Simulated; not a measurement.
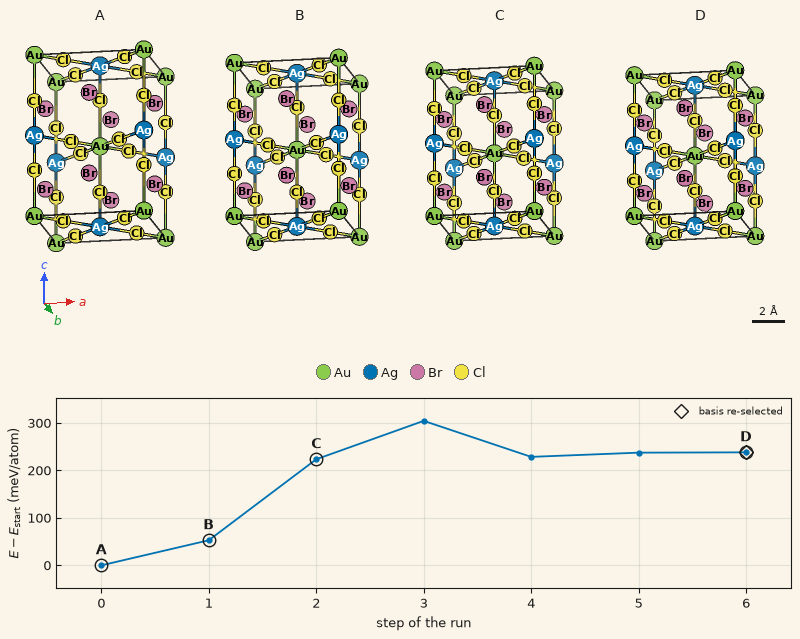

Frames of a relaxation of solid AgAuBr2Cl6 (a generated structure, set up in I4/mmm), marked on the history of the run. A ball-and-stick model of the conventional cell (2 times the calculation's cell), seen from a free direction. Lengths and directions refer to the drawn axes.

The start is a swapped structure.

These are results of DFT, PAW plane waves, PBE, not measurements.

Input
```yaml
crystal:
  lattice:
    - [0.0, 7.061847, 0.0]
    - [7.061847, 0.0, 0.0]
    - [3.530923, 3.530923, -5.267679]
  atoms:
    - { symbol: Au, position: [0.0, 0.0, 0.0] }
    - { symbol: Ag, position: [0.5, 0.5, 0.0] }
    - { symbol: Br, position: [0.75, 0.25, 0.5] }
    - { symbol: Br, position: [0.25, 0.75, 0.5] }
    - { symbol: Cl, position: [0.285, 0.285, 0.43] }
    - { symbol: Cl, position: [0.715, 0.715, 0.57] }
    - { symbol: Cl, position: [0.22, 0.22, 0.0] }
    - { symbol: Cl, position: [0.22, 0.78, 0.0] }
    - { symbol: Cl, position: [0.78, 0.78, 0.0] }
    - { symbol: Cl, position: [0.78, 0.22, 0.0] }
  symmetry: { tolerance: 0.0003 }
kpoints:
  mp_grid: { grid: [6, 6, 6], shift: [0, 0, 0] }
magnetization:
  spin_polarized: false
scf:
  occupations: { method: fermi_dirac }
  lower_state_search: "off"
hamiltonian:
  pseudopotentials: { kind: paw }
  xc: pbe
basis:
  ecutwfc: 420
  fft_grid_basis: typed
relax:
  max_steps: 80
  cell: { p_target: 20.0 }
  f_tol: 0.03
output:
  forces: true
  stress: true
  eigenvalues: true
  populations: true
  elf: true
  write_potential: true
  volumetric_format: npy
  dos:
    e_range: [-12, 8]
    de: 0.05
    projected: { site_lists: { Ag: [Ag], Au: [Au], Br: [Br], Cl: [Cl] } }
  bader: false
checkpoint:
  read: saved_state
```

Run as
```bash
dft run input.yaml --threads 2 --pin off --max-ram 3584MiB --backend cpu --events-out ev --progress --plain --runs-dir out
```

**Describe the path.**

Over 5 accepted moves (6 points after the start) the energy rises by 238 meV per atom. With the target pressure of 20 GPa, the enthalpy E + pV changes by −611 meV per atom. Largest force component: 1.5 eV/Å at the start, 0.0055 eV/Å at the end. The pressure goes from 5.19 to 20.00 GPa. The SCF was repeated once at an unchanged geometry on a basis and grid sized afresh for the cell, which shifted the energy by 0.6 meV per atom at most. The largest moves relative to the cell, 0.33 Å, are those of Cl5 and Cl6. Cl5 goes along −c. Br and Ag and Au stay in place. Cell: a = b 7.062 → 6.506 Å (−7.9 %), c 10.535 → 9.198 Å (−12.7 %). Volume −25.9 %. Near-neighbour distances that change, for instance: Au1–Cl5 3.003 → 2.294 Å, Ag2–Cl10 2.796 → 2.306 Å, Au1–Cl10 2.197 → 2.294 Å, Ag2–Cl5 2.265 → 2.305 Å. The space group (tolerance 0.01 Å) goes from I4/mmm (No. 139) to Fm-3m (No. 225). From step 0 to 1: Cl atoms move most (0.12 Å), volume −13.7 %, energy +52.9 meV per atom. From step 1 to 2: Cl atoms move most (0.15 Å), volume −12.8 %, energy +171 meV per atom. From step 2 to 6: Cl atoms move most (0.11 Å), volume −1.5 %, energy +14.6 meV per atom.

The run behind this (10 atoms in its input) took 70 s of wall time on 2 threads of Intel Xeon Platinum 8488C (Sapphire Rapids), with a peak memory of 0.85 GiB. The host was shared, and the program was a development build.
